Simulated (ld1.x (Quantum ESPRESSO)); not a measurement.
# Beryllium: generating and testing a PAW potential

Do these settings give a usable potential? It is generated, then checked for transferability, scattering, ghosts and hardness.

Program: ld1.x (Quantum ESPRESSO) 7.5. Reference atom: PBE, scalar-relativistic, spherical and spin-unpolarised. All values are calculated.

## Step 1: Starting point

Typed settings, in words:

```
element                 : beryllium (Be, Z = 4)
type                    : PAW
frozen core             : [He]
valence charge          : 2
reference configuration : 2s2 2p0
partial waves           : 2s (bound): rcut 1.20, rcutus 1.65 bohr; 2s channel at 2.5 Ry: rcut 1.20, rcutus 1.65 bohr; 2p (bound, empty): rcut 2.60, rcutus 3.30 bohr; 2p channel at 1.05 Ry: rcut 2.60, rcutus 3.30 bohr; 3d channel at 0.45 Ry: rcut 2.05, rcutus 2.40 bohr
local potential         : all-electron potential smoothed inside 2.20 bohr (lloc = -1)
core correction         : a·sin(br)/r model core inside 0.90 bohr
augmentation charge     : PSQ, inside the norm-conserving radii
```

## Step 2: Generating the potential

Input file Be.in:

```
 &input
   title='Be', zed=4., rel=1, dft='PBE', iswitch=3,
   config='[He] 2s2 2p0 3d-2',
   nld=3, rlderiv=3.60, eminld=-2.0, emaxld=5.0, deld=0.02
 /
 &inputp
   pseudotype=3, lpaw=.true., tm=.true., lloc=-1, rcloc=2.20,
   nlcc=.true., rcore=0.90,
   which_augfun='PSQ', rmatch_augfun_nc=.true.,
   file_pseudopw='Be.UPF', file_wfcaegen='ae.wfc', file_wfcncgen='nc.wfc', file_beta='beta', file_chi='chi', file_wfcusgen='us.wfc'
 /
5
2S  1  0   2.00   0.00  1.20  1.65  0.0
2S  1  0   0.00   2.50  1.20  1.65  0.0
2P  2  1   0.00   0.00  2.60  3.30  0.0
2P  2  1   0.00   1.05  2.60  3.30  0.0
3D  3  2  -2.00   0.45  2.05  2.40  0.0
 &test
   configts(1)='2s2 2p0'
 /
```

On the command line:

```
ld1.x < Be.in > Be.out
```

Output in Be.out (without the banner and most projector matrices):

```text
     Program LD1 v.7.5

     !!!!!!!!!!!!!!!!!!! WARNING !!!!!!!!!!!!!!!!!!!!!!!
     Message from routine ld1_readin:
     US requires at least two energies per channel 3D
     !!!!!!!!!!!!!!!!!!!!!!!!!!!!!!!!!!!!!!!!!!!!!!!!!!!
     --------------------------- All-electron run ----------------------------

     Be
     scalar relativistic calculation

     atomic number is  4.00
     dft =PBE   lsd =0 sic =0 latt =0  beta=0.20 tr2=1.0E-14
     Exchange-correlation= PBE
                           (   1   4   3   4   0   0   0)
     mesh =1041 r(mesh) = 100.85720 a.u. xmin = -7.00 dx = 0.01250
     1 Ry =  13.60569312 eV, c = 137.03599908

     n l     nl                  e(Ry)          e(Ha)          e(eV)
     1 0     1S 1( 2.00)        -7.8065        -3.9033      -106.2130
     2 0     2S 1( 2.00)        -0.4123        -0.2062        -5.6098
     2 1     2P 1( 0.00)        -0.1484        -0.0742        -2.0185

     final scf error:  5.8E-15 reached in  21 iterations

     Etot =     -29.265949 Ry,     -14.632974 Ha,    -398.183518 eV

     Ekin =      29.133169 Ry,      14.566584 Ha,     396.376955 eV
     Encl =     -67.300390 Ry,     -33.650195 Ha,    -915.668457 eV
     Eh   =      14.340977 Ry,       7.170488 Ha,     195.118930 eV
     Exc  =      -5.439704 Ry,      -2.719852 Ha,     -74.010946 eV

     normalization and overlap integrals

     s(1S/1S) =  1.000000  <r> =   0.4208  <r2> =    0.2416  r(max) =   0.2661
     s(2S/2S) =  1.000000  <r> =   2.6034  <r2> =    8.1460  r(max) =   2.0415
     s(2P/2P) =  1.000000  <r> =   3.2186  <r2> =   13.2412  r(max) =   2.2846

     ------------------------ End of All-electron run ------------------------

     --------------------- Generating PAW atomic setup --------------------

      Generating local potential from pseudized AE potential:
      Matching radius rcloc =   2.2000

      Local pseudo, rcloc= 2.201 Estimated cut-off energy=     4.87 Ry

      Computing core charge for nlcc:

       r > 0.91 : true rho core
       r < 0.91 : rho core = a sin(br)/r    a=   1.13  b=   2.92

      Integrated core pseudo-charge :   0.47
      Wfc-us  2S rcutus= 1.630  Estimated cut-off energy=    15.88 Ry
      Wfc-us  2S rcutus= 1.630  Estimated cut-off energy=    21.62 Ry
      Wfc-us  2P rcutus= 3.283  Estimated cut-off energy=     7.19 Ry
      Wfc-us  2P rcutus= 3.283  Estimated cut-off energy=    15.16 Ry
      Wfc-us  3D rcutus= 2.372  Estimated cut-off energy=    18.49 Ry

     Required augmentation: PSQ   radius:    3.300000

     Q pseudized with Bessel functions
     Expected ecutrho=     165.2446 due to l1=  0   l2=  2

     Estimated PAW energy =   -6.543982 Ryd

     The PAW screened D coefficients
     0.20155     0.31230     0.00000     0.00000     0.00000
     0.31230     0.47399     0.00000     0.00000     0.00000
     0.00000     0.00000    -0.07573    -0.01834     0.00000
     0.00000     0.00000    -0.01834    -0.50794     0.00000
     0.00000     0.00000     0.00000     0.00000    -0.00933

     The PAW descreened D coefficients (US)
     0.22541     0.31737     0.00000     0.00000     0.00000
     0.31737     0.43702     0.00000     0.00000     0.00000
     0.00000     0.00000     0.13388    -0.04422     0.00000
     0.00000     0.00000    -0.04422     1.14833     0.00000
     0.00000     0.00000     0.00000     0.00000    -0.01216

     ------------------- End of pseudopotential generation -------------------

     [... the all-electron block is printed once more ...]


     Computing logarithmic derivative in   3.60555
     Computing logarithmic derivative in   3.60555
     Computing the partial wave expansion
     R is outside the sphere for l=    0 j= 0.00
     R is outside the sphere for l=    0 j= 0.00
     R is outside the sphere for l=    1 j= 0.00
     R is outside the sphere for l=    1 j= 0.00
     R is outside the sphere for l=    2 j= 0.00

     ---------------------- Testing the pseudopotential ----------------------

     Be
     scalar relativistic calculation

     atomic number is  4.00   valence charge is  2.00
     dft = SLA  PW   PBX  PBC   lsd =0 sic =0 latt =0  beta=0.20 tr2=1.0E-14
     mesh =1041 r(mesh) = 100.85720 xmin = -7.00 dx = 0.01250

     n l     nl             e AE (Ry)        e PS (Ry)    De AE-PS (Ry)
     1 0     2S   1( 2.00)       -0.41231       -0.41231        0.00000
     2 1     2P   1( 0.00)       -0.14836       -0.14836        0.00000

     eps = 1.6E-16  iter =  3

     Etot =     -29.265949 Ry,     -14.632974 Ha,    -398.183518 eV
     Etotps =    -6.543984 Ry,      -3.271992 Ha,     -89.035441 eV

     Ekin =       2.257347 Ry,       1.128674 Ha,      30.712777 eV
     Encl =      -4.758825 Ry,      -2.379412 Ha,     -64.747107 eV
     Ehrt =       1.397197 Ry,       0.698598 Ha,      19.009833 eV
     Ecxc =      -5.439704 Ry,      -2.719852 Ha,     -74.010944 eV
     (Ecc =      -0.399745 Ry,      -0.199873 Ha,      -5.438811 eV)

     ---------------------- End of pseudopotential test ----------------------
```

Run time: 0.8 s. Hardware: 1 thread of Neoverse-V2, shared host. This counts the later configuration tests of the new file too.

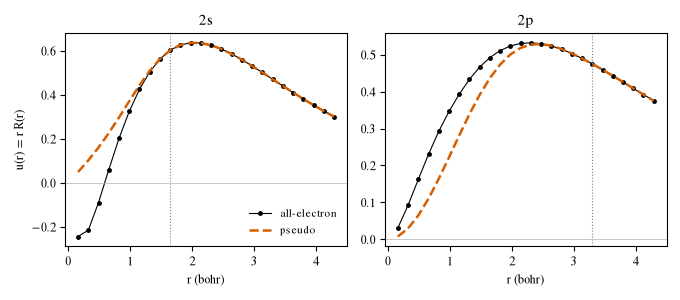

All-electron and pseudo partial waves (2s, 2p), with the matching radii dotted. The curves join 26 sampled radii.

## Step 3: Transferability test

Input file Be.test.in:

```
 &input
   title='Be', zed=4., rel=1, dft='PBE', iswitch=2,
   config='[He] 2s2 2p0 3d-2'
 /
 &test
   file_pseudo='Be.UPF', nconf=6,
   configts(1)='2s2 2p0',
   configts(2)='2s1 2p0',
   configts(3)='2s1.5 2p0',
   configts(4)='2s1 2p1',
   configts(5)='2s0 2p2',
   configts(6)='2s0 2p1'
 /
```

On the command line:

```
ld1.x < Be.test.in > Be.test.out
```

Be.test.out, the pseudopotential blocks:

```text
     ---------------------- Testing the pseudopotential ----------------------

     Be
     scalar relativistic calculation

     atomic number is  4.00   valence charge is  2.00
     dft =SLA  PW   PBX  PBC   lsd =0 sic =0 latt =0  beta=0.20 tr2=1.0E-14
     mesh =1041 r(mesh) = 100.85720 xmin = -7.00 dx = 0.01250

     n l     nl             e AE (Ry)        e PS (Ry)    De AE-PS (Ry)
     1 0     2S   1( 2.00)       -0.41231       -0.41231        0.00000
     2 1     2P   1( 0.00)       -0.14836       -0.14836        0.00000

     eps = 1.6E-16  iter =  3

     Etot =     -29.265949 Ry,     -14.632974 Ha,    -398.183519 eV
     Etotps =    -6.543984 Ry,      -3.271992 Ha,     -89.035441 eV

     Ekin =       2.257347 Ry,       1.128674 Ha,      30.712777 eV
     Encl =      -4.758825 Ry,      -2.379412 Ha,     -64.747107 eV
     Ehrt =       1.397197 Ry,       0.698598 Ha,      19.009833 eV
     Ecxc =      -5.439704 Ry,      -2.719852 Ha,     -74.010944 eV
     (Ecc =      -0.399745 Ry,      -0.199873 Ha,      -5.438811 eV)

     ---------------------- End of pseudopotential test ----------------------

     ---------------------- Testing the pseudopotential ----------------------

     Be
     [...]
     n l     nl             e AE (Ry)        e PS (Ry)    De AE-PS (Ry)
     1 0     2S   1( 1.00)       -1.00697       -1.00722        0.00025
     2 1     2P   1( 0.00)       -0.71855       -0.71879        0.00024

     eps = 2.9E-16  iter =  6

     Etot =     -28.563987 Ry,     -14.281994 Ha,    -388.632847 eV
     Etotps =    -5.841940 Ry,      -2.920970 Ha,     -79.483640 eV
     dEtot_ae =       0.701961 Ry
     dEtot_ps =       0.702044 Ry,   Delta E=      -0.000083 Ry

     [...]
     ---------------------- End of pseudopotential test ----------------------

     ---------------------- Testing the pseudopotential ----------------------

     Be
     [...]
     n l     nl             e AE (Ry)        e PS (Ry)    De AE-PS (Ry)
     1 0     2S   1( 1.50)       -0.69809       -0.69814        0.00005
     2 1     2P   1( 0.00)       -0.41669       -0.41678        0.00008

     eps = 5.7E-17  iter =  6

     Etot =     -28.989532 Ry,     -14.494766 Ha,    -394.422676 eV
     Etotps =    -6.267555 Ry,      -3.133778 Ha,     -85.274431 eV
     dEtot_ae =       0.276417 Ry
     dEtot_ps =       0.276429 Ry,   Delta E=      -0.000012 Ry

     [...]
     ---------------------- End of pseudopotential test ----------------------

     ---------------------- Testing the pseudopotential ----------------------

     Be
     [...]
     n l     nl             e AE (Ry)        e PS (Ry)    De AE-PS (Ry)
     1 0     2S   1( 1.00)       -0.45311       -0.45303       -0.00008
     2 1     2P   1( 1.00)       -0.18631       -0.18631       -0.00001

     eps = 5.4E-17  iter = 10

     Etot =     -29.000445 Ry,     -14.500222 Ha,    -394.571149 eV
     Etotps =    -6.278539 Ry,      -3.139270 Ha,     -85.423881 eV
     dEtot_ae =       0.265504 Ry
     dEtot_ps =       0.265445 Ry,   Delta E=       0.000060 Ry

     [...]
     ---------------------- End of pseudopotential test ----------------------

     ---------------------- Testing the pseudopotential ----------------------

     Be
     [...]
     n l     nl             e AE (Ry)        e PS (Ry)    De AE-PS (Ry)
     1 0     2S   1( 0.00)       -0.48384       -0.48485        0.00101
     2 1     2P   1( 2.00)       -0.21601       -0.21580       -0.00021

     eps = 8.1E-15  iter = 10

     Etot =     -28.732990 Ry,     -14.366495 Ha,    -390.932239 eV
     Etotps =    -6.010735 Ry,      -3.005368 Ha,     -81.780218 eV
     dEtot_ae =       0.532959 Ry
     dEtot_ps =       0.533249 Ry,   Delta E=      -0.000290 Ry

     [...]
     ---------------------- End of pseudopotential test ----------------------

     ---------------------- Testing the pseudopotential ----------------------

     Be
     [...]
     n l     nl             e AE (Ry)        e PS (Ry)    De AE-PS (Ry)
     1 0     2S   1( 0.00)       -1.01051       -1.01308        0.00258
     2 1     2P   1( 1.00)       -0.72432       -0.72497        0.00065

     eps = 9.6E-15  iter = 12

     Etot =     -28.276661 Ry,     -14.138331 Ha,    -384.723579 eV
     Etotps =    -5.554514 Ry,      -2.777257 Ha,     -75.573018 eV
     dEtot_ae =       0.989287 Ry
     dEtot_ps =       0.989470 Ry,   Delta E=      -0.000182 Ry

     [...]
     ---------------------- End of pseudopotential test ----------------------
```

Energies count from the reference configuration 2s2 2p0; the error is all-electron less pseudo.

```tsv
valence configuration	charge	ΔE all-electron (eV)	error AE − PS (meV)
2s1 2p0	+1	9.551	-1.1
2s1.5 2p0	+0.5	3.761	-0.2
2s1 2p1	0	3.612	+0.8
2s0 2p2	0	7.251	-3.9
2s0 2p1	+1	13.460	-2.5
```

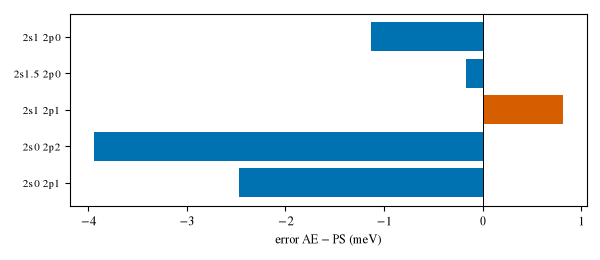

Error of the potential in each test configuration.

## Step 4: Logarithmic derivatives

Taken from the files of the generation run. The phase is arctan(r·u′/u) with u = r·R, unwrapped, with energies in Ry. A pole is an energy at which the radial function vanishes at the test radius. The pseudo phase is shifted by a multiple of π to meet the all-electron one at the reference energy. Levels narrower than the energy grid can be missing from the poles. The last column is the largest difference on the grid between −1 and +1 Ry.

| channel | radius (bohr) | reference (Ry) | poles AE | poles PS | window around the reference with phases within 0.05 rad (Ry) | largest difference near zero (rad) |
| --- | --- | --- | --- | --- | --- | --- |
| s | 3.61 | -0.41 | -0.11, 2.87 | -0.11, 2.87 | below 4.9 | 0.000 |
| p | 3.61 | -0.15 | 0.20, 2.67 | 0.20, 2.26 | below 1.4 | 0.005 |
| d | 3.61 | 0.45 | 1.63 | 1.64 | below 2.7 | 0.001 |

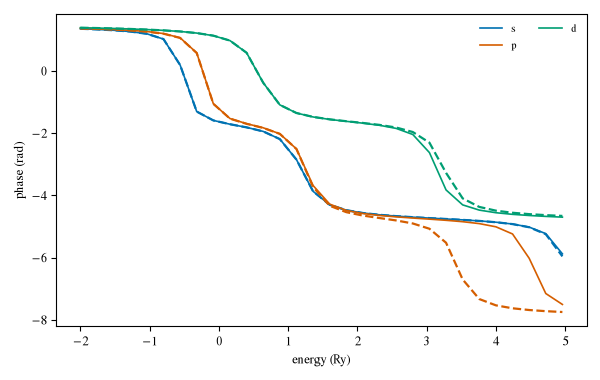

All-electron (solid) and pseudo (dashed) phases against energy.

## Step 5: Cutoff and ghost test in a Bessel basis

This step uses the generator's waves and projectors in a separate script. Basis: spherical Bessel functions vanishing at 20 bohr, q² up to the cutoff; potential fixed at the reference.

All-electron valence levels (Ry): 2s -0.4123, 2p -0.1484. The lowest levels of each channel (Ry) by cutoff; the last column sums, over occupied levels, occupation times the distance from the level at 400 Ry. A positive value at high cutoff is not a bound level.

```csv
cutoff (Ry),s #1,p #1,d #1,f #1,Σ f·Δε (mRy)
8,-0.4088,-0.1483,0.0653,0.1138,7.0
10,-0.4109,-0.1483,0.0653,0.1138,2.9
12,-0.4119,-0.1484,0.0653,0.1138,0.9
15,-0.4122,-0.1484,0.0653,0.1138,0.2
18,-0.4123,-0.1484,0.0653,0.1138,0.1
400,-0.4123,-0.1484,0.0653,0.1138,0.0
```

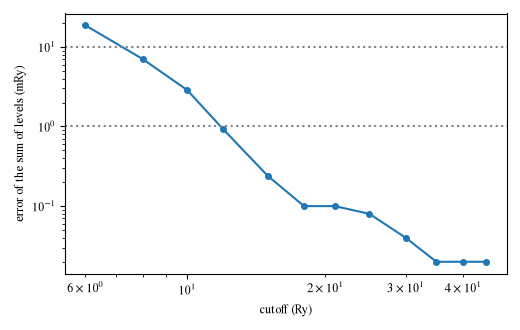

Occupation-weighted error of the valence levels against the cutoff; the dotted lines mark 10 and 1 mRy.

The sum stays within 10 mRy from 8 Ry and within 1 mRy from 12 Ry. The sum leaves out empty levels, which can need more. Ghost test: no level below the all-electron spectrum of its channel (s, p, d, f tested).

## Step 6: What came out

| quantity | value |
| --- | --- |
| cutoffs for 10 and 1 mRy, occupied levels | 8 Ry and 12 Ry |
| bound ghosts | none found |
| largest test error (AE − PS) | -3.9 meV, for 2s0 2p2 |
| largest phase difference near zero energy, channels read | 0.005 rad |
| lowest eigenvalue of the overlap (Bessel basis) | 0.378 (p) |
| density cutoff estimated by the generator | 165 Ry |

By total energies transferability is very good: the largest error is 3.9 meV on 7.3 eV, for 2s0 2p2. The potential is soft on the atom at that tolerance: the looser tolerance needs 8 Ry. The Bessel-basis test finds no level below the valence levels. Near zero energy the phases of the channels with partial waves agree within 0.005 rad. These are tests on the free atom; a crystal test is still owed.
